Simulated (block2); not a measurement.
**DMRG/STO-6G run of BNH3 (SMILES B[NH])**

What is the vertical doublet–quartet gap of BNH3 at DMRG/STO-6G? 

Program for the calculation: block2 0.5.4.

4 further runs of the same task are left out: 1 that didn't finish, 3 set aside as unsound or not needed.

## (1) The system as given

BNH3 has 5 atoms, charge 0, and is taken as a doublet. SMILES: `B[NH]`. The shape is that of a PBE0-D4/def2-TZVP optimisation.

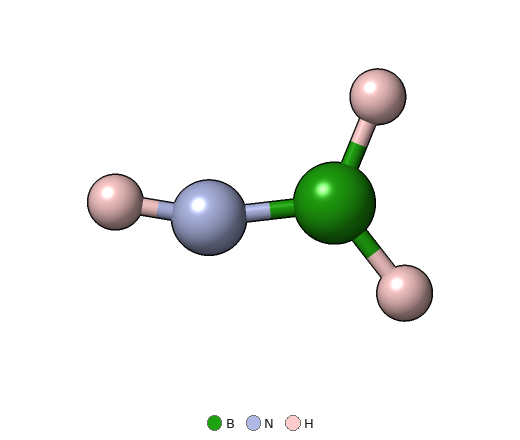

The structure, seen from a chosen angle (boron green, nitrogen light blue, hydrogen pink).

## (2) A single-point energy at DMRG/STO-6G

The input, prepare.py:

```python
from pyscf import ao2mo, cc, dft, gto, mcscf, mp, scf
from pyscf.tools import fcidump

geom = """
B     -0.310800    -0.370100    -0.091600
N      0.531200     0.655200    -0.019800
H     -0.414800    -1.107400     0.862500
H     -0.964100    -0.573100    -1.081900
H      1.208400     1.321700     0.289300
"""
mol = gto.M(
    atom=geom,
    basis="sto-6g",
    spin=1,
    verbose=3,
    max_memory=2000,
)
print("basis functions                = %d" % (mol.nao))
mf = scf.ROHF(mol)
mf.conv_tol = 1e-10
mf.max_cycle = 200
mf.kernel()
if not mf.converged:
    mf = mf.newton().run(mf.mo_coeff, mf.mo_occ)
print("SCF energy                     = %.10f" % (mf.e_tot))
ref = scf.UHF(mol).run(mf.make_rdm1(), conv_tol=1e-10)
pt = mp.MP2(ref, frozen=2).run()
mycc = cc.CCSD(ref, frozen=2)
mycc.max_cycle = 150
mycc.kernel()
print("E(MP2)                         = %.10f" % (pt.e_tot))
if mycc.converged:
    print("E(CCSD)                        = %.10f" % (mycc.e_tot))
    print("CCSD(T) total energy           = %.10f" % (mycc.e_tot + mycc.ccsd_t()))
ks = dft.UKS(mol, xc="pbe").set(conv_tol=1e-9, verbose=3).run(mf.make_rdm1())
if ks.converged:
    print(f"E(PBE)                         = {ks.e_tot:.8f}")
ks = dft.UKS(mol, xc="r2scan").set(conv_tol=1e-9, verbose=3).run(mf.make_rdm1())
if ks.converged:
    print(f"E(r2SCAN)                      = {ks.e_tot:.8f}")
ks = dft.UKS(mol, xc="b3lyp").set(conv_tol=1e-9, verbose=3).run(mf.make_rdm1())
if ks.converged:
    print("E(B3LYP)                       = %.8f" % (ks.e_tot))
ks = dft.UKS(mol, xc="blyp").set(conv_tol=1e-9, verbose=3).run(mf.make_rdm1())
if ks.converged:
    print(f"E(BLYP)                        = {ks.e_tot:.8f}")
occ_no, mo = mcscf.addons.make_natural_orbitals(cc.CCSD(mf.to_uhf(), frozen=2).run())
mf.mo_coeff = mo
cas = mcscf.CASCI(mf, 11, 11)
h1, ecore = cas.get_h1eff()
fcidump.from_integrals("FCIDUMP", h1, cas.get_h2eff(), 11, 11, nuc=ecore, ms=1)
ci = mcscf.CASCI(mf, 11, (6, 5))
ci.fix_spin_(ss=0.75)
ci.fcisolver.conv_tol = 1e-10
ci.fcisolver.max_cycle = 200
ci.kernel()
print("FCI energy                     = %.10f" % (ci.e_tot))
```

The input, dmrg.conf:

```
sym c1
orbitals FCIDUMP
nelec 11
spin 1
irrep 1
occ 2 2 2 2 2 1 0 0 0 0 0
cbias 0.3
schedule
0 50 1E-09 1E-04
3 100 1E-09 1E-05
5 100 1E-10 0.0
end
maxiter 11
sweep_tol 1E-06
fiedler
mem 2g
num_thrds 1
prefix ./tmp
outputlevel 1
onepdm
```

Command:

```console
$ python prepare.py && block2main dmrg.conf
```

The log of the run:

```text
$ python prepare.py
[... 2 lines left out ...]
SCF energy                     = -80.5938241036
[... 7 lines left out ...]
CCSD(T) total energy           = -80.7066204078
[... 2 lines left out ...]
converged SCF energy = -81.0567832295742  <S^2> = 0.76348997  2S+1 = 2.0134448
[... 3 lines left out ...]
converged SCF energy = -81.0565942013558  <S^2> = 0.7558415  2S+1 = 2.005833
[... 39 lines left out ...]
integral sym error =            0
[... 37 lines left out ...]
DMRG Energy =  -80.707264129625514
[... 16 lines left out ...]
Expectation | Direction = backward | BRA bond dimension =  100 | KET bond dimension =  100
Time elapsed =      0.062
NPDM Sorting | Nsites =    11 | Nmaxops =  2 | DotSite = 2 | SymbolFree = T | Compressed = T | LowMem = F | Mem = 968 B
Ttotal =      0.000

DMRG OCC =   1.985 1.978 1.974 1.968 1.943 1.008 0.057 0.027 0.024 0.021 0.015
```

Wall time 20 s (1 thread of AMD EPYC 7R43 (Zen 3), shared host); peak memory 0.2 GiB.

## (3) The quartet: the energy at DMRG/STO-6G

The input, prepare.py:

```python
from pyscf import ao2mo, cc, dft, gto, mcscf, mp, scf
from pyscf.tools import fcidump

mol = gto.M(atom="""
B     -0.310800    -0.370100    -0.091600
N      0.531200     0.655200    -0.019800
H     -0.414800    -1.107400     0.862500
H     -0.964100    -0.573100    -1.081900
H      1.208400     1.321700     0.289300
""", basis="sto-6g", charge=0, spin=3, verbose=3, max_memory=2000)
print("basis functions                = %d" % (mol.nao))
mf = scf.ROHF(mol)
mf.conv_tol = 1e-10
mf.max_cycle = 200
mf.kernel()
if not mf.converged:
    mf = mf.newton().run(mf.mo_coeff, mf.mo_occ)
print("SCF energy                     = %.10f" % (mf.e_tot))
# MP2, CCSD and CCSD(T) with the same frozen core
ref = scf.UHF(mol).run(mf.make_rdm1(), conv_tol=1e-10)
pt = mp.MP2(ref, frozen=2).run()
mycc = cc.CCSD(ref, frozen=2)
mycc.max_cycle = 150
mycc.kernel()
print("MP2 total energy               = %.10f" % (pt.e_tot))
if mycc.converged:
    print("CCSD total energy              = %.10f" % (mycc.e_tot))
    print("E(CCSD(T))                     = %.10f" % (mycc.e_tot + mycc.ccsd_t()))
# a few density functionals on the same geometry and basis
ks = dft.UKS(mol, xc="pbe").set(conv_tol=1e-9, verbose=3).run(mf.make_rdm1())
if ks.converged:
    print(f"E(PBE)                         = {ks.e_tot:.8f}")
ks = dft.UKS(mol, xc="r2scan").set(conv_tol=1e-9, verbose=3).run(mf.make_rdm1())
if ks.converged:
    print(f"E(r2SCAN)                      = {ks.e_tot:.8f}")
ks = dft.UKS(mol, xc="b3lyp").set(conv_tol=1e-9, verbose=3).run(mf.make_rdm1())
if ks.converged:
    print(f"E(B3LYP)                       = {ks.e_tot:.8f}")
ks = dft.UKS(mol, xc="blyp").set(conv_tol=1e-9, verbose=3).run(mf.make_rdm1())
if ks.converged:
    print("E(BLYP)                        = %.8f" % (ks.e_tot))
# rotate to MP2 natural orbitals
occ_no, mo = mcscf.addons.make_natural_orbitals(mp.MP2(mf.to_uhf(), frozen=2).run())
mf.mo_coeff = mo
# FCIDUMP for the DMRG program
cas = mcscf.CASCI(mf, 11, 11)
h1, ecore = cas.get_h1eff()
fcidump.from_integrals("FCIDUMP", h1, cas.get_h2eff(), 11, 11, nuc=ecore, ms=3)
# FCI check
ci = mcscf.CASCI(mf, 11, (7, 4))
ci.fix_spin_(ss=3.75)
ci.fcisolver.conv_tol = 1e-10
ci.fcisolver.max_cycle = 200
ci.kernel()
print(f"exact diagonalisation          = {ci.e_tot:.10f}")
```

The input, dmrg.conf:

```
sym c1
orbitals FCIDUMP
nelec 11
spin 3
irrep 1
occ 2 2 2 2 1 1 1 0 0 0 0
cbias 0.2
schedule
0 50 1E-08 1E-04
3 75 1E-08 1E-04
6 100 1E-08 1E-05
8 100 1E-09 0.0
end
maxiter 14
sweep_tol 1E-07
noreorder
mem 2g
num_thrds 1
prefix ./tmp
outputlevel 2
onepdm
```

Command:

```console
$ python prepare.py && block2main dmrg.conf
```

The log of the run:

```text
$ python prepare.py
basis functions                = 13
converged SCF energy = -80.3632651026662
SCF energy                     = -80.3632651027
converged SCF energy = -80.3719706588706  <S^2> = 3.7711847  2S+1 = 4.0105783
E(UMP2) = -80.4233069520832  E_corr = -0.051336293212671
E(SCS-UMP2) = -80.4293201538747  E_corr = -0.0573494950041255
E(UCCSD) = -80.45220730733779  E_corr = -0.08023664846721565
MP2 total energy               = -80.4233069521
CCSD total energy              = -80.4522073073
UCCSD(T) correction = -0.000672953603733968
E(CCSD(T))                     = -80.4528802609

WARN: HOMO 0.0783972646167006 >= LUMO -0.199563582068439

WARN: HOMO 0.0801833257571698 >= LUMO -0.0696735063567827

WARN: HOMO 0.0699624762106764 >= LUMO -0.149126495264092

WARN: HOMO 0.0745349399436378 >= LUMO -0.151947210755493

WARN: HOMO 0.0729829041424911 >= LUMO -0.152423389969163

[... 19 lines left out ...]
WARN: HOMO 0.0557600775407423 >= LUMO -0.122843932565574
[... 96 lines left out ...]
integral sym error =            0
[... 74 lines left out ...]
 --> Site =    7-   8 .. Mmps =   50 Ndav =   2 E =    -80.4501631307 Error = 3.52e-06 FLOPS = 7.34e+08 Tdav = 0.00 T = 0.01
[... 54 lines left out ...]
 <-- Site =    4-   5 .. Mmps =   75 Ndav =   6 E =    -80.4516100865 Error = 8.40e-06 FLOPS = 3.99e+09 Tdav = 0.15 T = 0.20
[... 54 lines left out ...]
 --> Site =    3-   4 .. Mmps =   80 Ndav =   5 E =    -80.4521597652 Error = 8.01e-22 FLOPS = 3.45e+09 Tdav = 0.05 T = 0.07
[... 69 lines left out ...]
 --> Site =    4-   5 .. Nterms =           13 Error =  0.000000918520/ 0.000000000000 FLOPS = 4.60e+09 Tmult = 0.00 T = 0.01
 --> Site =    5-   6 .. Nterms =           11 Error =  0.000077494796/ 0.000000000000 FLOPS = 4.93e+09 Tmult = 0.00 T = 0.01
 --> Site =    6-   7 .. Nterms =            9 Error =  0.000000000001/ 0.000000000000 FLOPS = 2.22e+09 Tmult = 0.00 T = 0.01
 --> Site =    7-   8 .. Nterms =            7 Error =  0.000000000000/ 0.000000000000 FLOPS = 1.21e+09 Tmult = 0.00 T = 0.00
 --> Site =    8-   9 .. Nterms =            5 Error =  0.000000000000/ 0.000000000000 FLOPS = 5.10e+08 Tmult = 0.00 T = 0.00
 --> Site =    9-  10 .. Nterms =            4 Error =  0.000000000000/ 0.000000000000 FLOPS = 1.56e+08 Tmult = 0.00 T = 0.00
[... 7 lines left out ...]
NPDM Sorting | Nsites =    11 | Nmaxops =  2 | DotSite = 2 | SymbolFree = T | Compressed = T | LowMem = F | Mem = 968 B
 Site =     0 ..  T = 0.000
 Site =     1 ..  T = 0.000
 Site =     2 ..  T = 0.000
 Site =     3 ..  T = 0.000
 Site =     4 ..  T = 0.000
 Site =     5 ..  T = 0.000
 Site =     6 ..  T = 0.000
 Site =     7 ..  T = 0.000
 Site =     8 ..  T = 0.000
 Site =     9 ..  T = 0.000
Ttotal =      0.001

DMRG OCC =   1.983 1.974 1.972 1.966 1.012 1.008 0.993 0.033 0.025 0.021 0.014
```

Run time: 18 s. Hardware: 1 thread of AMD EPYC 7R43 (Zen 3), shared host; peak memory 0.21 GiB.

## (4) Results

At DMRG/STO-6G, 2 core orbitals frozen:

```
                                        quantity         value
                run 1, DMRG/STO-6G: total energy  -80.70726 Eh
                           quartet: total energy  -80.45230 Eh
vertical energy of the quartet above the doublet      6.938 eV
```

**Reading.** At this shape the quartet lies 6.94 eV (160 kcal/mol) above the doublet. In a minimal basis such a difference can be off by several eV, whatever the method.
